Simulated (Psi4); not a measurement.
**H4Mo (MoH4), step by step**

Aim: a geometry optimisation (UPBEh-3c/def2-mSVP), then vibrational wavenumbers of H4Mo (MoH4). 

The calculation is run with Psi4 1.11.

## Step 1: Starting point

The species is H4Mo (5 atoms), typed as a triplet with charge 0. SMILES: `[H][Mo]([H])([H])[H]`. The shape comes from GFN2-xTB, which is rough for such elements, and wasn't checked as a minimum. The run starts from this shape.

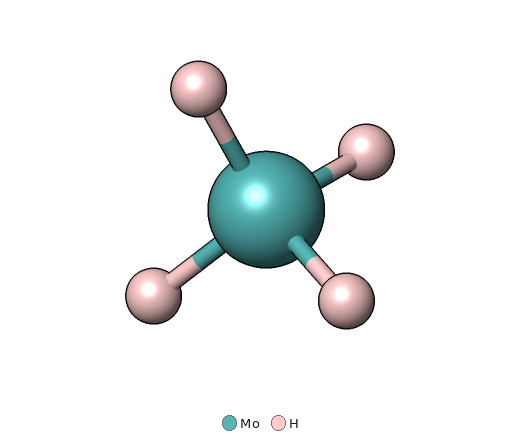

The structure, seen from a chosen angle (molybdenum teal, hydrogen pink).

## Step 2: A structure relaxation at UPBEh-3c/def2-mSVP (density fitting, core potential) (run 1)

Contents of h4mo.dat:

```
memory 1600 mb

molecule {
  0 3
  Mo     0.000960    -0.000350    -0.000090
  H      0.009240    -0.016810     1.672470
  H      1.574600     0.011040    -0.567810
  H     -0.795790     1.368600    -0.538000
  H     -0.789010    -1.362480    -0.566580
}

set {
  reference    uks
  geom_maxiter 60
}

e_tot = optimize("pbeh-3c")
```

Started as:

```sh
$ psi4 -i h4mo.dat -o h4mo.out -n 1
```

h4mo.out:

```text
Psi4 1.11 release

gradient() will perform analytic gradient computation.

   => Loading Basis Set <=

    Name: DEF2-MSVP
    Role: ORBITAL
    Keyword: BASIS

    !!!  WARNING: ECP capability is in beta. Please check occupations closely.  !!!

   => PBEH3C: Empirical Dispersion <=

        s6 =       1.000000
        s8 =       0.000000
        a1 =       0.486000
        a2 =       4.500000

         ---------------------------------------------------------
                                   SCF
                              UKS Reference
                        1 Threads,   1525 MiB Core
         ---------------------------------------------------------

  ==> Geometry <==

    Molecular point group: c1
    Full point group: C1

    Geometry (in Angstrom), charge = 0, multiplicity = 3:

       Center              X                  Y                   Z               Mass
    ------------   -----------------  -----------------  -----------------  -----------------
         MO           0.000047456509    -0.000017301852    -0.000004350180    97.905404820000
         H            0.008327456509    -0.016477301852     1.672555649820     1.007825032230
         H            1.573687456509     0.011372698148    -0.567724350180     1.007825032230
         H           -0.796702543491     1.368932698148    -0.537914350180     1.007825032230
         H           -0.789922543491    -1.362147301852    -0.566494350180     1.007825032230

  Running in c1 symmetry.

  Rotational constants: A =      2.24296  B =      2.24101  C =      2.23953 [cm^-1]
  Rotational constants: A =  67242.24852  B =  67183.68563  C =  67139.49937 [MHz]
  Nuclear repulsion =   18.875726336507899

  Charge       = 0
  Multiplicity = 3
  Electrons    = 18
  Nalpha       = 10
  Nbeta        = 8

  ==> Algorithm <==

  SCF Algorithm Type is DF.
  DIIS enabled.
  MOM disabled.
  Fractional occupation disabled.
  Guess Type is SAD.
  Energy threshold   = 1.00e-08
  Density threshold  = 1.00e-08
  Integral threshold = 1.00e-12

  ==> Primary Basis <==

  Basis Set: DEF2-MSVP
    Blend: DEF2-MSVP
    Number of shells: 19
    Number of basis functions: 39
    Number of Cartesian functions: 44
    Spherical Harmonics?: true
    Max angular momentum: 3

  Core potential: DEF2-MSVP
    Number of shells: 4
    Number of ECP primitives: 14
    Number of ECP core electrons: 28
    Max angular momentum: 3

  ==> DFT Potential <==

   => LibXC <=

    Version 7.1.2

   => Composite Functional: PBEH3C <=

    PBE Hybrid based 3C composite method with a small basis set, gCP and D3(BJ)

    Deriv               =              1
    GGA                 =           TRUE
    Meta                =          FALSE

    Exchange Hybrid     =           TRUE
    MP2 Hybrid          =          FALSE

   => Exchange Functionals <=

    0.5800     XC_GGA_X_PBE

   => Exact (HF) Exchange <=

    0.4200               HF

   => Correlation Functionals <=

    1.0000     XC_GGA_C_PBE

   => LibXC Density Thresholds  <==

    XC_GGA_C_PBE:  1.00E-12
    XC_GGA_X_PBE:  1.00E-15

   => Molecular Quadrature <=

    Radial Scheme          =       TREUTLER
    Pruning Scheme         =           NONE
    Nuclear Scheme         =       TREUTLER

    Blocking Scheme        =         OCTREE
    BS radius alpha        =              1
    Pruning alpha          =              1
    Radial Points          =             75
    Spherical Points       =            302
    Total Points           =         109838
    Total Blocks           =            881
    Max Points             =            253
    Max Functions          =             39
    Weights Tolerance      =       1.00E-15

   => Loading Basis Set <=

    Name: (DEF2-MSVP AUX)
    Role: JKFIT
    Keyword: DF_BASIS_SCF

  ==> Integral Setup <==

  DFHelper Memory: AOs need 0.005 GiB; user supplied 0.996 GiB.
  SCF_SUBTYPE=INCORE selected. In-core MEM_DF algorithm will be used.
  Using in-core AOs.

  ==> MemDFJK: Density-Fitted J/K Matrices <==

    J tasked:                   Yes
    K tasked:                   Yes
    wK tasked:                   No
    Memory [MiB]:              1019
    Algorithm:                 Core
    Schwarz Cutoff:           1E-12
    Mask sparsity (%):       0.0000
    Fitting Condition:        1E-10

   => Auxiliary Basis Set <=

  Basis Set: (DEF2-MSVP AUX)
    Blend: DEF2-UNIVERSAL-JKFIT
    Number of shells: 73
    Number of basis functions: 327
    Number of Cartesian functions: 464
    Spherical Harmonics?: true
    Max angular momentum: 6

  Cached 100.0% of DFT collocation blocks in 0.122 [GiB].

  Minimum eigenvalue in the overlap matrix is 2.0995632073E-02.
  Reciprocal condition number of the overlap matrix is 5.2996994200E-03.
    Using symmetric orthogonalization.

  ==> Pre-Iterations <==

  SCF Guess: Superposition of Atomic Densities via on-the-fly atomic UHF (no occupation information).

   -------------------------
    Irrep   Nso     Nmo
   -------------------------
     A         39      39
   -------------------------
    Total      39      39
   -------------------------

  ==> Iterations <==

                           Total Energy        Delta E     RMS |[F,P]|

   @DF-UKS iter SAD:   -70.02906886426699   -7.00291e+01   0.00000e+00
[... 1 line left out ...]
   @DF-UKS iter   2:   -70.35525835866972    5.00459e-03   8.63277e-03 ADIIS/DIIS
[... 1 line left out ...]
   @DF-UKS iter   4:   -70.43138063003644   -5.29245e-03   6.15863e-04 ADIIS/DIIS
[... 1 line left out ...]
   @DF-UKS iter   6:   -70.43338423582145   -6.07885e-04   1.23600e-04 ADIIS/DIIS
[... 1 line left out ...]
   @DF-UKS iter   8:   -70.43354193211317   -1.89593e-05   1.33710e-05 DIIS
[... 1 line left out ...]
   @DF-UKS iter  10:   -70.43354338590380   -1.28943e-07   2.90959e-06 DIIS
[... 1 line left out ...]
   @DF-UKS iter  12:   -70.43354343737617   -1.02307e-08   3.00086e-07 DIIS
[... 1 line left out ...]
   @DF-UKS iter  14:   -70.43354343811400   -4.62705e-11   4.87765e-08 DIIS
[... 1 line left out ...]
   @DF-UKS iter  16:   -70.43354343812837   -2.84217e-12   6.16850e-09 DIIS
[... 9 lines left out ...]
   @Spin Contamination Metric:   3.250724284E-02
[... 1 line left out ...]
   @S^2 Observed:                2.032507243E+00
[... 1 line left out ...]
   @S   Observed:                1.000000000E+00
[... 41 lines left out ...]
  @DF-UKS Final Energy:   -70.43354343812837
[... 4 lines left out ...]
    One-Electron Energy =                -155.3597357436158291
[... 1 line left out ...]
    DFT Exchange-Correlation Energy =      -5.6576616264737076
[... 1 line left out ...]
    VV10 Nonlocal Energy =                  0.0000000000000000
[... 24 lines left out ...]
 Dipole X            :          0.0099006           -0.0074564            0.0024442
[... 1 line left out ...]
 Dipole Z            :         -0.0007293            0.0006835           -0.0000458
[... 127 lines left out ...]
	                                 ==> Convergence Check <==
[... 6 lines left out ...]
	   Step    Total Energy     Delta E     Max Force     RMS Force      Max Disp      RMS Disp   ~
[... 82 lines left out ...]
    Weights Tolerance      =       1.00E-15
[... 41 lines left out ...]
                           Total Energy        Delta E     RMS |[F,P]|
[... 2 lines left out ...]
   @DF-UKS iter   1:   -70.43356720614781   -3.49278e-03   5.83542e-05 DIIS
[... 1 line left out ...]
   @DF-UKS iter   3:   -70.43357028985103   -4.77142e-06   1.02310e-05 DIIS
[... 1 line left out ...]
   @DF-UKS iter   5:   -70.43357047699972   -3.42858e-08   1.58973e-06 DIIS
[... 1 line left out ...]
   @DF-UKS iter   7:   -70.43357049505752   -3.97952e-09   7.77505e-08 DIIS
[... 1 line left out ...]
   @DF-UKS iter   9:   -70.43357049508086   -1.12266e-12   6.01485e-09 DIIS
[... 9 lines left out ...]
   @Spin Contamination Metric:   3.382563379E-02
[... 1 line left out ...]
   @S^2 Observed:                2.033825634E+00
[... 1 line left out ...]
   @S   Observed:                1.000000000E+00
[... 8 lines left out ...]
  @DF-UKS Final Energy:   -70.43357049508086
[... 4 lines left out ...]
    One-Electron Energy =                -155.1893325841476781
[... 1 line left out ...]
    DFT Exchange-Correlation Energy =      -5.6534203678740864
[... 1 line left out ...]
    VV10 Nonlocal Energy =                  0.0000000000000000
[... 24 lines left out ...]
 Dipole X            :          0.0077246           -0.0058993            0.0018253
[... 1 line left out ...]
 Dipole Z            :         -0.0016524            0.0012327           -0.0004196
[... 90 lines left out ...]
	                                 ==> Convergence Check <==
[... 6 lines left out ...]
	   Step    Total Energy     Delta E     Max Force     RMS Force      Max Disp      RMS Disp
[... 71 lines left out ...]
    Weights Tolerance      =       1.00E-15
[... 21 lines left out ...]
   @DF-UKS iter   0:   -70.43446673416577   -7.04345e+01   1.05575e-04
[... 1 line left out ...]
   @DF-UKS iter   2:   -70.43357279248940    9.45283e-08   1.72786e-05 DIIS
[... 1 line left out ...]
   @DF-UKS iter   4:   -70.43357308631376   -9.97373e-09   5.95436e-07 DIIS
[... 1 line left out ...]
   @DF-UKS iter   6:   -70.43357308949396   -8.37289e-10   1.86089e-07 DIIS
[... 1 line left out ...]
   @DF-UKS iter   8:   -70.43357308973833   -2.17426e-12   5.78730e-09 DIIS
[... 9 lines left out ...]
   @Spin Contamination Metric:   3.348735374E-02
[... 1 line left out ...]
   @S^2 Observed:                2.033487354E+00
[... 1 line left out ...]
   @S   Observed:                1.000000000E+00
[... 34 lines left out ...]
    Final Occupation by Irrep:
              A
    DOCC [     8 ]
    SOCC [     2 ]
    NA   [    10 ]
    NB   [     8 ]

  @DF-UKS Final Energy:   -70.43357308973833

   => Energetics <=

    Nuclear Repulsion Energy =             18.8137012775352410
    One-Electron Energy =                -155.2321774206085365
    Two-Electron Energy =                  71.6276030763205824
    DFT Exchange-Correlation Energy =      -5.6544834311463710
    Empirical Dispersion Energy =           0.0117834081607596
    VV10 Nonlocal Energy =                  0.0000000000000000
    Total Energy =                        -70.4335730897383314

  UHF NO Occupations:
  HONO-2 :    8  A 1.9949744
  HONO-1 :    9  A 1.0000000
  HONO-0 :   10  A 1.0000000
  LUNO+0 :   11  A 0.0050256
  LUNO+1 :   12  A 0.0050154
  LUNO+2 :   13  A 0.0050096
  LUNO+3 :   14  A 0.0013053

Computation Completed

Properties will be evaluated at   0.000000,   0.000000,   0.000000 [a0]

Properties computed using the SCF density matrix

 Multipole Moments:

 ------------------------------------------------------------------------------------
     Multipole            Electronic (a.u.)      Nuclear  (a.u.)        Total (a.u.)
 ------------------------------------------------------------------------------------

 L = 1.  Multiply by 2.5417464519 to convert [e a0] to [Debye]
 Dipole X            :          0.0069023           -0.0052530            0.0016493
 Dipole Y            :         -0.0033949            0.0025793           -0.0008155
 Dipole Z            :         -0.0012539            0.0009626           -0.0002913
 Magnitude           :                                                    0.0018628

 ------------------------------------------------------------------------------------

	total time  =          1 seconds =       0.02 minutes

         ------------------------------------------------------------
                                   SCF GRAD
         ------------------------------------------------------------

  ==> Geometry <==

    Molecular point group: c1
    Full point group: C1

    Geometry (in Angstrom), charge = 0, multiplicity = 3:

       Center              X                  Y                   Z               Mass
    ------------   -----------------  -----------------  -----------------  -----------------
         MO           0.000033432798    -0.000016416171    -0.000006126525    97.905404820000
         H            0.008907093115    -0.016673332789     1.678344232143     1.007825032230
         H            1.578962217236     0.011088999888    -0.569438425950     1.007825032230
         H           -0.799250899315     1.373606217989    -0.539912216573     1.007825032230
         H           -0.791866248260    -1.366427132224    -0.568398426912     1.007825032230

  Nuclear repulsion =   18.813701277535241

   => Molecular Quadrature <=

    Radial Scheme          =       TREUTLER
    Pruning Scheme         =           NONE
    Nuclear Scheme         =       TREUTLER

    Blocking Scheme        =         OCTREE
    BS radius alpha        =              1
    Pruning alpha          =              1
    Radial Points          =             75
    Spherical Points       =            302
    Total Points           =         109830
    Total Blocks           =            881
    Max Points             =            256
    Max Functions          =             39
    Weights Tolerance      =       1.00E-15

  -Total Gradient:
     Atom            X                  Y                   Z
    ------   -----------------  -----------------  -----------------
       1        0.000071380902    -0.000038975204    -0.000011196512
       2       -0.000032067383     0.000011328637     0.000001812156
       3        0.000002128310     0.000016305138    -0.000012915510
       4       -0.000012228566     0.000005742844     0.000009131893
       5       -0.000018114985     0.000001232648     0.000012106214

	total time  =          1 seconds =       0.02 minutes

    			-----------------------------------------

    			 OPTKING 3.0: for geometry optimizations

    			        with contributions from

    			-----------------------------------------

	                            ===> Fragment 1 <==

	 Z (Atomic Numbers)          Masses                          Geom
	      42.000000            97.905405          0.00006318 -0.00003102 -0.00001158
	       1.000000             1.007825          0.01683197 -0.03150803  3.17161094
	       1.000000             1.007825          2.98380615  0.02095517 -1.07608267
	       1.000000             1.007825         -1.51036531  2.59573956 -1.02028622
	       1.000000             1.007825         -1.49641034 -2.58217305 -1.07411736

	 - Coordinate -           - BOHR/RAD -       - ANG/DEG -
	 R(1,2)           =         3.171823           1.678456
	 R(1,3)           =         3.171922           1.678509
	 R(1,4)           =         3.171810           1.678450
[... 18 lines of this table left out ...]
	 O(5,1,3,4)       =        -0.954978         -54.716207

	        --- Internal Coordinate Step in ANG or DEG, aJ/ANG or AJ/DEG ---
	-------------------------------------------------------------------------------
	           Coordinate      Previous         Force          Change          New
	           ----------      --------        ------          ------        ------
	               R(1,2)       1.67846       -0.00001        0.00000       1.67846
	               R(1,3)       1.67851       -0.00004       -0.00001       1.67850
	               R(1,4)       1.67845       -0.00008       -0.00003       1.67842
[... 18 lines of this table left out ...]
	           O(5,1,3,4)     -54.71621       -0.00000       -0.00553     -54.72174
	-------------------------------------------------------------------------------

	                                 ==> Convergence Check <==

	Measures of convergence in internal coordinates in au.

	Criteria marked as inactive (o), active & met (*), and active & unmet ( ).

	----------------------------------------------------------------------------------------------
	   Step    Total Energy     Delta E     Max Force     RMS Force      Max Disp      RMS Disp
	----------------------------------------------------------------------------------------------
	  Convergence Criteria     1.00e-06 *    3.00e-04 *             o    1.20e-03 *             o
	----------------------------------------------------------------------------------------------
	     3     -70.43357309   -2.59e-06      2.30e-05 *    1.15e-05 o    3.41e-04 *    1.70e-04 o  ~
	----------------------------------------------------------------------------------------------

Next Geometry in Ang
	Fragment 1 (Ang)

	   Mo  -0.0000787246   0.0000430735   0.0000142111
	    H   0.0090912673  -0.0166910081   1.6783665410
	    H   1.5788820401   0.0110158511  -0.5693059029
	    H  -0.7992966918   1.3736216586  -0.5400019367
	    H  -0.7918122956  -1.3664112384  -0.5684838763

    Final optimized geometry and variables:
    Molecular point group: c1
    Full point group: C1

    Geometry (in Angstrom), charge = 0, multiplicity = 3:

    MO           0.000033432798    -0.000016416171    -0.000006126525
    H            0.008907093115    -0.016673332789     1.678344232143
    H            1.578962217236     0.011088999888    -0.569438425950
    H           -0.799250899315     1.373606217989    -0.539912216573
    H           -0.791866248260    -1.366427132224    -0.568398426912

    Psi4 run time: 0:00:10.20

[set-up sections that repeat, and orbital energies of the middle runs, are left out above]
```

The script printed:

```text
Optimizer: Optimization complete!
```

Wall time 11 s (1 thread of Intel Xeon 6975P-C (Granite Rapids), shared host); peak memory 0.43 GiB.

The path in brief:

```csv
step,energy from the first frame kept (eV),largest force (eV/Å)
0,0.0000,0.0833
1,-0.0007,0.0280
2,-0.0008,0.0042
```

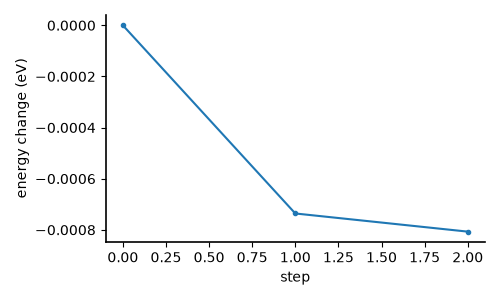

Energy along the run.

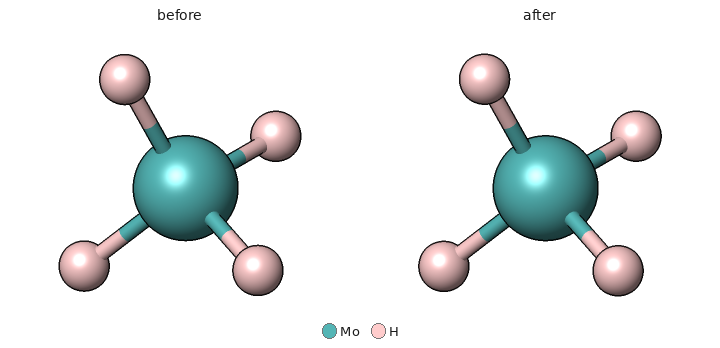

Before and after, at one scale.

After the run. Bond lengths: Mo1–H2 1.678 Å, Mo1–H3 1.679 Å, Mo1–H4 1.678 Å, Mo1–H5 1.678 Å. Angles: H2–Mo1–H3 109.5°, H2–Mo1–H4 109.4°, H2–Mo1–H5 109.5°, H3–Mo1–H4 109.5°, H3–Mo1–H5 109.5°, H4–Mo1–H5 109.4°.

## Step 3: The harmonic vibrations at UPBEh-3c/def2-mSVP (density fitting, core potential) (run 2)

Contents of calc.in:

```
memory 1600 MB

molecule {
  0 3
  Mo     0.000946    -0.000349    -0.000092
  H      0.009820    -0.017006     1.678259
  H      1.579875     0.010756    -0.569524
  H     -0.798338     1.373274    -0.539998
  H     -0.790954    -1.366760    -0.568484
  symmetry c1
}

set reference uks
set t 600.0
set rotational_symmetry_number 12

frequencies("pbeh-3c")
```

Started as:

```sh
$ psi4 calc.in calc.out -n 1
```

calc.out, cut to the lines that bear on the results:

```text
[...]
    !!!  WARNING: ECP capability is in beta. Please check occupations closely.  !!!
[...]
  Running in c1 symmetry.
[...]
  Nuclear repulsion =   18.813698098169890
[...]
  Multiplicity = 3
[...]
  Nalpha       = 10
  Nbeta        = 8
[...]
    Number of basis functions: 39
[...]
   @DF-UKS iter   1:   -70.35042567852065   -2.90955e-01   5.82471e-03 DIIS/ADIIS
[...]
   @DF-UKS iter  16:   -70.43357051456503   -8.00071e-12   9.48071e-09 DIIS
[...]
   @S^2 Observed:                2.033488694E+00
[...]
  @DF-UKS Final Energy:   -70.43357051456503
   => Energetics <=
    Nuclear Repulsion Energy =             18.8136057662477150
    One-Electron Energy =                -155.2319819296742480
    Two-Electron Energy =                  71.6274977519670983
    DFT Exchange-Correlation Energy =      -5.6544756243146299
    Empirical Dispersion Energy =           0.0117835212090215
    VV10 Nonlocal Energy =                  0.0000000000000000
    Total Energy =                        -70.4335705145650337
[...]
  -Total Gradient:
     Atom            X                  Y                   Z
    ------   -----------------  -----------------  -----------------
       1        0.000076226592     0.000210995717    -0.000005202680
       2       -0.000019798065     0.000053260826     0.000003563748
       3       -0.000004139146    -0.000008267506    -0.000018958367
       4        0.000051276357    -0.000113889132     0.000086433792
       5       -0.000089285331    -0.000123303714    -0.000065274544
[...]
  ==> Harmonic Vibrational Analysis <==
[...]
  Freq [cm^-1]                 510.4436            536.6752            569.7400
[...]
  IR activ [km/mol]            169.6032            169.0658            169.5111
[...]
  Freq [cm^-1]                 706.0951            717.0842           1914.6085
[...]
  IR activ [km/mol]             5.2188              2.5950             317.7909
[...]
  Freq [cm^-1]                1917.8865           1918.6156           1966.0254
[...]
  IR activ [km/mol]            319.1315            314.9243             1.1937
[...]
  Total E_0, Enthalpy at 0 [K]                                                          -70.40906645 [Eh]
[...]
  Total H, Enthalpy at  600.00 [K]                                                      -70.39688967 [Eh]
[...]
  Total G, Gibbs energy at  600.00 [K]                                                  -70.46170835 [Eh]
[...]
```

The script printed:

```text
Warning: used thermodynamics relations inappropriate for low-frequency modes: ['510.4436' '536.6752' '569.7400']
```

It took 91 s on 1 thread of Intel Xeon 6975P-C (Granite Rapids), shared host; peak memory 0.41 GiB.

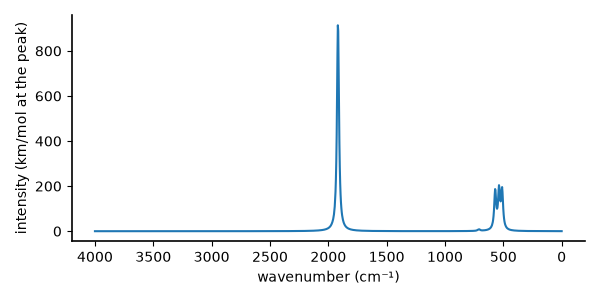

Harmonic infrared spectrum, unscaled, lines broadened by 10 cm⁻¹.

## Step 4: Summary of results

| quantity | value |
| --- | --- |
| run 1, UPBEh-3c/def2-mSVP: total energy at the end | -70.43357 Eh |
| run 1, UPBEh-3c/def2-mSVP: dipole moment | 0.00 D |
| run 1, UPBEh-3c/def2-mSVP: HOMO energy (highest over α and β) | -8.62 eV |
| run 1, UPBEh-3c/def2-mSVP: LUMO energy (lowest over α and β) | -1.85 eV |
| run 1, UPBEh-3c/def2-mSVP: ⟨S²⟩ | 2.033 |
| run 2, UPBEh-3c/def2-mSVP: lowest harmonic wavenumber | 510 cm⁻¹ |
| run 2, UPBEh-3c/def2-mSVP: highest harmonic wavenumber | 1966 cm⁻¹ |
| run 2, UPBEh-3c/def2-mSVP: zero-point energy | 64.3 kJ/mol |
| run 2, UPBEh-3c/def2-mSVP: ideal-gas entropy at 600 K (symmetry number 12 as used) | 67.8 cal/(mol K) |

The optimisation (run 1, UPBEh-3c/def2-mSVP) took 3 steps and changed the energy by -0.001 eV. All 9 modes are real, so the shape is a minimum at this level.
